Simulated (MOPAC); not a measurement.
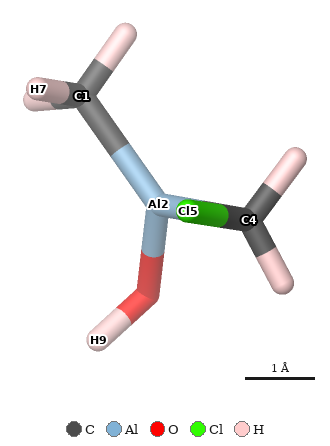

*The structure (stick view, seen at a tilt; atoms are numbered from 1 in the order of the input). Sticks mark near contacts.*

Energy and gradient calculation, with input and output: C2H6AlClO

C2H6AlClO, computed with PM6, closed shell (MOPAC 23.2.5).

The geometry: force field.

Input (calc.mop):
```
PM6 1SCF BONDS GRADIENTS DISP AUX(PRECISION=6) THREADS=1
C2H6AlClO, PM6

C     -1.615600 1    -0.500900 1     0.547200 1
Al     0.299800 1    -0.337700 1     0.262300 1
O      1.415800 1    -1.073000 1     1.476200 1
C      1.100600 1     0.615500 1    -1.338500 1
Cl     0.477400 1     2.287700 1    -1.341200 1
H     -1.874300 1    -0.990900 1     1.473700 1
H     -2.063100 1     0.568500 1     0.605200 1
H     -2.083500 1    -0.976200 1    -0.326900 1
H      1.619100 1    -0.330300 1     2.183200 1
H      2.137400 1     0.577300 1    -1.287500 1
H      0.651800 1     0.103000 1    -2.233300 1
```

Hardware: 1 thread of Arm Neoverse N1, 16 GiB of memory available, shared host.

Command:
```bash
mopac calc.mop
```

Log:
```
MOPAC v23.2.5
PM6 CALCULATION RESULTS

 *  PM6        - The PM6 Hamiltonian to be used
 *  1SCF       - DO 1 SCF AND THEN STOP
 *  THREADS=1  - MULTI-THREADING NOT USED
 *  AUX        - OUTPUT AUXILIARY INFORMATION
 *  GRADIENTS  - ALL GRADIENTS TO BE PRINTED
 *  DISP       - PRINT DISPERSION AND HYDROGEN BOND ENERGIES
 *  BONDS      - FINAL BOND-ORDER MATRIX TO BE PRINTED
PM6 1SCF BONDS GRADIENTS DISP AUX(PRECISION=6) THREADS=1
 C2H6AlClO, PM6

   ATOM   CHEMICAL          X               Y               Z
  NUMBER   SYMBOL      (ANGSTROMS)     (ANGSTROMS)     (ANGSTROMS)

     1       C         -1.61560000  *  -0.50090000  *   0.54720000  *
     2      Al          0.29980000  *  -0.33770000  *   0.26230000  *
     3       O          1.41580000  *  -1.07300000  *   1.47620000  *
     4       C          1.10060000  *   0.61550000  *  -1.33850000  *
     5      Cl          0.47740000  *   2.28770000  *  -1.34120000  *
     6       H         -1.87430000  *  -0.99090000  *   1.47370000  *
     7       H         -2.06310000  *   0.56850000  *   0.60520000  *
     8       H         -2.08350000  *  -0.97620000  *  -0.32690000  *
     9       H          1.61910000  *  -0.33030000  *   2.18320000  *
    10       H          2.13740000  *   0.57730000  *  -1.28750000  *
    11       H          0.65180000  *   0.10300000  *  -2.23330000  *

          CARTESIAN COORDINATES

    NO.       ATOM           X           Y           Z

     1         C         -1.6156     -0.5009      0.5472
     2        Al          0.2998     -0.3377      0.2623
     3         O          1.4158     -1.0730      1.4762
     4         C          1.1006      0.6155     -1.3385
     5        Cl          0.4774      2.2877     -1.3412
     6         H         -1.8743     -0.9909      1.4737
     7         H         -2.0631      0.5685      0.6052
     8         H         -2.0835     -0.9762     -0.3269
     9         H          1.6191     -0.3303      2.1832
    10         H          2.1374      0.5773     -1.2875
    11         H          0.6518      0.1030     -2.2333

           Empirical Formula: C2 H6 O Al Cl  =    11 atoms

      MOLECULAR POINT GROUP   :   C1

      RHF CALCULATION, NO. OF DOUBLY OCCUPIED LEVELS = 15

 -------------------------------------------------------------------------------
 PM6 1SCF BONDS GRADIENTS DISP AUX(PRECISION=6) THREADS=1
 C2H6AlClO, PM6

     1SCF WAS SPECIFIED, SO BFGS WAS NOT USED
     SCF FIELD WAS ACHIEVED

                              PM6 CALCULATION

          FINAL HEAT OF FORMATION =        -85.87299 KCAL/MOL =    -359.29259 KJ/MOL

          TOTAL ENERGY            =     -21339.56949 KCAL/MOL = ELECTRONIC ENERGY + CORE-CORE REPULSION
          ENERGY OF ATOMS         =      21253.69650 KCAL/MOL
                              SUM =        -85.87299 KCAL/MOL
          DISPERSION ENERGY       =          0.00000 KCAL/MOL
                              SUM =        -85.87299 KCAL/MOL = FINAL HEAT OF FORMATION

          TOTAL ENERGY            =       -925.37132 EV
          ELECTRONIC ENERGY       =      -2760.45756 EV
          CORE-CORE REPULSION     =       1835.08624 EV
          COSMO AREA              =        140.98 SQUARE ANGSTROMS
          COSMO VOLUME            =        133.22 CUBIC ANGSTROMS

          GRADIENT NORM           =        113.78251          =       34.30672 PER ATOM
          IONIZATION POTENTIAL    =          9.763913 EV
          HOMO LUMO ENERGIES (EV) =         -9.764  0.971
          NO. OF FILLED LEVELS    =         15
          MOLECULAR WEIGHT        =        108.5033         POINT GROUP:  C1

          MOLECULAR DIMENSIONS (Angstroms)

            Atom       Atom       Distance
            H    10    H     6     5.11637
            H     9    H    11     4.18794
           Cl     5    O     3     3.02073

          SCF CALCULATIONS        =          1

          WALL-CLOCK TIME         =      0.020 SECONDS
          COMPUTATION TIME        =      0.019 SECONDS

          LARGEST ATOMIC GRADIENTS

          Atom     Label                     Cartesian Gradients           Cartesian Coordinates       |Gradient|
                                           X          Y          Z        X          Y          Z

             4       C                  61.242     21.000    -19.130    1.10060    0.61550   -1.33850     67.510
             3       O                  17.642    -43.098      7.698    1.41580   -1.07300    1.47620     47.201
             1       C                   8.195    -40.386     12.284   -1.61560   -0.50090    0.54720     43.001
             7       H                 -14.928     30.693      2.375   -2.06310    0.56850    0.60520     34.213
             9       H                   3.721     24.749     19.989    1.61910   -0.33030    2.18320     32.030
            10       H                 -30.937     -1.158      2.170    2.13740    0.57730   -1.28750     31.034
             2      Al                 -22.212     -6.848     -1.998    0.29980   -0.33770    0.26230     23.330
             5      Cl                  -4.066     14.018     -7.709    0.47740    2.28770   -1.34120     16.507
            11       H                 -11.896     -5.340     -7.707    0.65180    0.10300   -2.23330     15.147
             8       H                  -3.043      0.621     -6.972   -2.08350   -0.97620   -0.32690      7.632

       FINAL  POINT  AND  DERIVATIVES

   PARAMETER     ATOM    TYPE            VALUE        GRADIENT
      1          1  C    CARTESIAN X    -1.615600      8.195451  KCAL/ANGSTROM
      2          1  C    CARTESIAN Y    -0.500900    -40.385826  KCAL/ANGSTROM
      3          1  C    CARTESIAN Z     0.547200     12.284089  KCAL/ANGSTROM
      4          2 Al    CARTESIAN X     0.299800    -22.212166  KCAL/ANGSTROM
      5          2 Al    CARTESIAN Y    -0.337700     -6.848333  KCAL/ANGSTROM
      6          2 Al    CARTESIAN Z     0.262300     -1.998307  KCAL/ANGSTROM
      7          3  O    CARTESIAN X     1.415800     17.642011  KCAL/ANGSTROM
      8          3  O    CARTESIAN Y    -1.073000    -43.097711  KCAL/ANGSTROM
      9          3  O    CARTESIAN Z     1.476200      7.698371  KCAL/ANGSTROM
     10          4  C    CARTESIAN X     1.100600     61.242311  KCAL/ANGSTROM
     11          4  C    CARTESIAN Y     0.615500     21.000435  KCAL/ANGSTROM
     12          4  C    CARTESIAN Z    -1.338500    -19.129586  KCAL/ANGSTROM
     13          5 Cl    CARTESIAN X     0.477400     -4.066053  KCAL/ANGSTROM
     14          5 Cl    CARTESIAN Y     2.287700     14.018079  KCAL/ANGSTROM
     15          5 Cl    CARTESIAN Z    -1.341200     -7.709488  KCAL/ANGSTROM
     16          6  H    CARTESIAN X    -1.874300     -3.718620  KCAL/ANGSTROM
     17          6  H    CARTESIAN Y    -0.990900      5.748807  KCAL/ANGSTROM
     18          6  H    CARTESIAN Z     1.473700     -1.000230  KCAL/ANGSTROM
     19          7  H    CARTESIAN X    -2.063100    -14.928018  KCAL/ANGSTROM
     20          7  H    CARTESIAN Y     0.568500     30.692713  KCAL/ANGSTROM
     21          7  H    CARTESIAN Z     0.605200      2.375470  KCAL/ANGSTROM
     22          8  H    CARTESIAN X    -2.083500     -3.042580  KCAL/ANGSTROM
     23          8  H    CARTESIAN Y    -0.976200      0.620691  KCAL/ANGSTROM
     24          8  H    CARTESIAN Z    -0.326900     -6.971868  KCAL/ANGSTROM
     25          9  H    CARTESIAN X     1.619100      3.720703  KCAL/ANGSTROM
     26          9  H    CARTESIAN Y    -0.330300     24.749198  KCAL/ANGSTROM
     27          9  H    CARTESIAN Z     2.183200     19.988821  KCAL/ANGSTROM
     28         10  H    CARTESIAN X     2.137400    -30.936566  KCAL/ANGSTROM
     29         10  H    CARTESIAN Y     0.577300     -1.158276  KCAL/ANGSTROM
     30         10  H    CARTESIAN Z    -1.287500      2.169700  KCAL/ANGSTROM
     31         11  H    CARTESIAN X     0.651800    -11.896472  KCAL/ANGSTROM
     32         11  H    CARTESIAN Y     0.103000     -5.339777  KCAL/ANGSTROM
     33         11  H    CARTESIAN Z    -2.233300     -7.706970  KCAL/ANGSTROM

   ATOM   CHEMICAL          X               Y               Z
  NUMBER   SYMBOL      (ANGSTROMS)     (ANGSTROMS)     (ANGSTROMS)

     1       C         -1.61560000  *  -0.50090000  *   0.54720000  *
     2      Al          0.29980000  *  -0.33770000  *   0.26230000  *
     3       O          1.41580000  *  -1.07300000  *   1.47620000  *
     4       C          1.10060000  *   0.61550000  *  -1.33850000  *
     5      Cl          0.47740000  *   2.28770000  *  -1.34120000  *
     6       H         -1.87430000  *  -0.99090000  *   1.47370000  *
     7       H         -2.06310000  *   0.56850000  *   0.60520000  *
     8       H         -2.08350000  *  -0.97620000  *  -0.32690000  *
     9       H          1.61910000  *  -0.33030000  *   2.18320000  *
    10       H          2.13740000  *   0.57730000  *  -1.28750000  *
    11       H          0.65180000  *   0.10300000  *  -2.23330000  *

                             CARTESIAN COORDINATES

   1    C       -1.615600000    -0.500900000     0.547200000
   2   Al        0.299800000    -0.337700000     0.262300000
   3    O        1.415800000    -1.073000000     1.476200000
   4    C        1.100600000     0.615500000    -1.338500000
   5   Cl        0.477400000     2.287700000    -1.341200000
   6    H       -1.874300000    -0.990900000     1.473700000
   7    H       -2.063100000     0.568500000     0.605200000
   8    H       -2.083500000    -0.976200000    -0.326900000
   9    H        1.619100000    -0.330300000     2.183200000
  10    H        2.137400000     0.577300000    -1.287500000
  11    H        0.651800000     0.103000000    -2.233300000

           Empirical Formula: C2 H6 O Al Cl  =    11 atoms

      MOLECULAR POINT GROUP   :   C1

                  EIGENVALUES
 -27.10159 -26.56156 -23.97725 -23.20465 -16.09321 -15.18986 -14.29467 -14.16131
 -13.94224 -13.37800 -12.52552 -11.80919 -10.85652 -10.50465  -9.76391   0.97127
   1.85126   1.97975   3.97327   5.06613   5.51951   5.63404   5.82003   6.32529
   6.49327   7.08115  88.35068  88.63499  88.88348  89.51705  89.53874  93.21427
  93.52862  94.28660  95.66564  96.09379

              NET ATOMIC CHARGES AND DIPOLE CONTRIBUTIONS

  ATOM NO.   TYPE          CHARGE      No. of ELECS.   s-Pop       p-Pop       d-Pop
    1          C          -0.733298        4.7333     1.12032     3.61297
    2         Al           0.918975        2.0810     0.87493     1.13543     0.07067
    3          O          -0.703866        6.7039     1.85884     4.84503
    4          C          -0.496795        4.4968     1.14748     3.34931
    5         Cl          -0.154139        7.1541     1.98895     5.15851     0.00668
    6          H           0.173083        0.8269     0.82692
    7          H           0.173761        0.8262     0.82624
    8          H           0.169519        0.8305     0.83048
    9          H           0.316419        0.6836     0.68358
   10          H           0.167352        0.8326     0.83265
   11          H           0.168990        0.8310     0.83101
 DIPOLE           X         Y         Z       TOTAL
 POINT-CHG.    -1.021    -0.360     0.361     1.141
 HYBRID         0.032     0.402    -0.152     0.431
 SUM           -0.989     0.042     0.210     1.012

          ATOMIC ORBITAL ELECTRON POPULATIONS

     Atom    s        px        py        pz      x^2-y^2     xz        z^2       yz        xy
    1  C   1.12032   1.26027   1.18065   1.17206
    2 Al   0.87493   0.54751   0.18386   0.40407   0.01450   0.01954   0.01442   0.01080   0.01142
    3  O   1.85884   1.79371   1.48299   1.56833
    4  C   1.14748   1.15509   0.91342   1.28080
    5 Cl   1.98895   1.89791   1.26688   1.99373   0.00233   0.00012   0.00095   0.00140   0.00187
    6  H   0.82692
    7  H   0.82624
    8  H   0.83048
    9  H   0.68358
   10  H   0.83265
   11  H   0.83101

          BONDING CONTRIBUTION OF EACH M.O.

  0.9721  0.6949  2.0271  1.3518  1.5418  1.7491  1.6626  1.5299  1.8997  1.8888
  1.0375  1.3004  0.3547  0.2498  0.7530 -1.3481 -0.8696 -2.0750 -1.5906 -1.6070
 -1.8654 -1.9129 -1.7465 -1.9042 -1.9306 -1.9018 -0.0119 -0.0128 -0.0158 -0.0031
 -0.0042 -0.0300 -0.0275 -0.0216 -0.0701 -0.0644

            (VALENCIES)   BOND ORDERS

     1  C     (3.847)     6  H 0.955     8  H 0.950     2 Al 0.946     7  H 0.946     4  C 0.025     3  O 0.022

     2 Al     (2.805)     1  C 0.946     3  O 0.882     4  C 0.859     5 Cl 0.027     9  H 0.023     7  H 0.020
                          8  H 0.017    11  H 0.013     6  H 0.010

     3  O     (1.809)     2 Al 0.882     9  H 0.876     4  C 0.022     1  C 0.022

     4  C     (3.790)     5 Cl 0.969    10  H 0.958    11  H 0.953     2 Al 0.859     1  C 0.025     3  O 0.022

     5 Cl     (1.008)     4  C 0.969     2 Al 0.027

     6  H     (0.970)     1  C 0.955     2 Al 0.010

     7  H     (0.970)     1  C 0.946     2 Al 0.020

     8  H     (0.971)     1  C 0.950     2 Al 0.017

     9  H     (0.900)     3  O 0.876     2 Al 0.023

    10  H     (0.972)     4  C 0.958

    11  H     (0.971)     4  C 0.953     2 Al 0.013

 *                    *
 * JOB ENDED NORMALLY *
 *                    *

 TOTAL JOB TIME:             0.03 SECONDS

 == MOPAC DONE ==
```

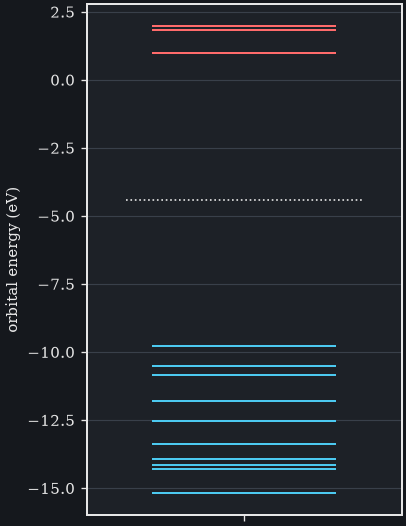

*Orbital energies near the frontier; the dotted line parts filled from empty levels, and levels within 0.02 eV of each other stand side by side.*

Highest filled −9.76 eV, lowest empty 0.97 eV, 10.73 eV apart.

Results in brief:

- outcome: converged
- total energy: −34.006769 hartree
- dispersion energy: 0.000000 hartree
- heat of formation: −85.87 kcal/mol
- basis functions: 36
- largest force: 2.928 eV/Å
- HOMO: −9.76 eV
- LUMO: 0.97 eV
- dipole moment: 1.01 D
- peak memory: 0.12 GiB

Notes:

MOPAC's energies along a path are heats of formation.
